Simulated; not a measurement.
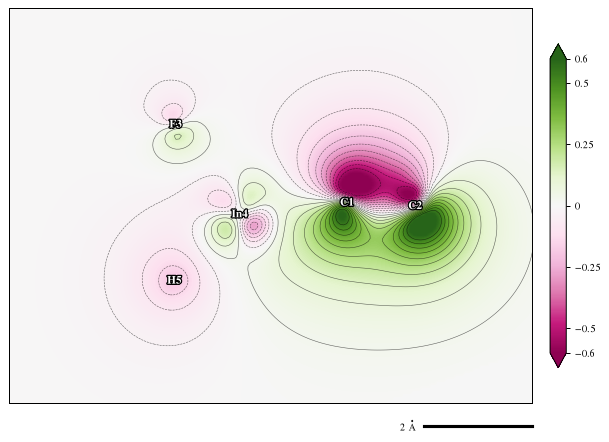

Figure 1: C₂HFIn (charge −1). The HOMO−1 on the molecular plane (values in Å⁻³ᐟ²; the overall sign is arbitrary).

Geometry: r2SCAN-D4/def2-SVPD; core potentials replace the inner electrons of In.

Level of theory: isolated molecule in a Gaussian basis; Kohn-Sham density functional theory, functional PBE0.

Input

```
crystal:
  periodic: [false, false, false]
  atoms:
    - {symbol: C, position_ang: [-0.365024, 0.955413, -0.341467]}
    - {symbol: C, position_ang: [-0.825997, 2.047699, -0.786269]}
    - {symbol: F, position_ang: [1.949722, -1.605319, 0.225785]}
    - {symbol: In, position_ang: [0.084865, -0.823383, 0.493509]}
    - {symbol: H, position_ang: [-0.626756, -2.062080, 1.464773]}
basis:
  gaussian: {orbitals: def2-TZVPD}
total_charge: -1
hamiltonian: {xc: {name: PBE0}}
output: {forces: true, orbitals: {seedname: orbitals}}
```

Launched as:

```sh
dft run input.yaml --threads 1 --pin off --max-ram 2610MiB --events-out events.jsonl --progress --plain --runs-dir runs
```

**Describe this orbital and give its energy.**

It lies mainly on C2 (about 50 %), C1 (about 40 %) and In4 (about 10 %); it is symmetric in the molecular plane (an in-plane orbital: σ, lone-pair or in-plane π type). Its energy is −2.24 eV.

Cost: the run behind this (5 atoms in its input) needed 8.1 s of wall time on one thread of Arm Neoverse V1. The host was shared, and the program was a development build.
